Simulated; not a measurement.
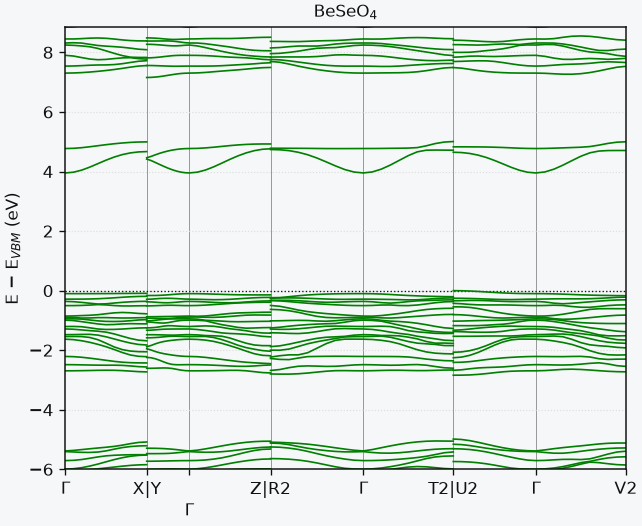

Band structure. Energies are counted from the top of the valence band.

The input:

```
crystal:
  lattice:
    - [4.8514349229, -4.04002e-05, -8.49296e-05]
    - [-2.3490133574, 4.2469849006, -0.0009400788]
    - [-0.1938861201, -0.3714858432, 8.1157922858]
  atoms:
    - { symbol: Be, position: [0.6291804978, 0.2947334479, 0.0776172481] }
    - { symbol: Be, position: [0.3717517603, 0.7116927906, 0.5788238412] }
    - { symbol: Se, position: [0.7042244706, 0.3726735287, 0.4531652687] }
    - { symbol: Se, position: [0.2917158992, 0.624175305, 0.9503706794] }
    - { symbol: O, position: [0.7423171362, 0.2599265596, 0.2642018751] }
    - { symbol: O, position: [0.3196600515, 0.9715858863, 0.0018072571] }
    - { symbol: O, position: [0.5235001471, 0.5667087503, 0.0829050332] }
    - { symbol: O, position: [0.914877003, 0.3526299811, 0.9544949346] }
    - { symbol: O, position: [0.0354471007, 0.688304095, 0.523070412] }
    - { symbol: O, position: [0.4220388825, 0.4733567495, 0.4498010894] }
    - { symbol: O, position: [0.6384389279, 0.0852867006, 0.5787536882] }
    - { symbol: O, position: [0.406848123, 0.5989262056, 0.7627526731] }
basis:
  ecutwfc: 420
kpoints:
  mp_grid: { grid: [6, 6, 4] }
  band_path:
    path:
      - [[0.0, 0.0, 0.0], [-0.5, 0.0, 0.0]]
      - [[0.0, 0.0, -0.5], [0.0, 0.0, 0.0], [0.0, -0.5, 0.0]]
      - [[0.5, -0.5, 0.5], [0.0, 0.0, 0.0], [0.0, -0.5, 0.5]]
      - [[0.5, -0.5, 0.0], [0.0, 0.0, 0.0], [-0.5, 0.0, 0.5]]
    npoints: 10
hamiltonian:
  xc: pbe
scf:
  occupations: { method: gaussian, width: 0.02 }
  n_extra_bands: 30
output:
  forces: true
  stress: true
  eigenvalues: true
  populations: true
  dos: { projected: true, de: 0.02, nscf_kmesh: { grid: [9, 9, 6] } }
  bader: false
  write_density: true
  write_potential: true
  elf: true
  volumetric_format: npy
```

Launched with:
```bash
dft run input.yaml --threads 4 --pin off --max-ram 8192MiB --backend cpu --events-out ev --progress --plain --runs-dir out
```

Q: Is there a gap? Give its size, its kind and where the band edges lie.

A: A wide-gap semiconductor or insulator. The gap along this path is 3.95 eV and indirect, from the valence-band top at U2 to the conduction-band bottom at Γ; the smallest direct gap is 4.05 eV, at Γ.

Q: How much do the top valence band and the lowest conduction band disperse along the path?

A: The top valence band spans 0.2 eV and the lowest conduction band 0.8 eV.

Q: How many bands meet at the valence-band top?

A: The top valence level at U2 is a single band, not degenerate (spin aside).

Q: What are the direct gaps at Γ and V2?

A: The direct gaps are 4.05 eV at Γ and 4.88 eV at V2.

The structure is an invented one, so it need not be a known or stable phase.

A run of the PBE single point behind this (12 atoms in its input) needed 2.4 min (wall time) on 4 threads of Arm Neoverse V2, with a peak memory of 1.9 GiB. The host was shared, and the program was a development build.
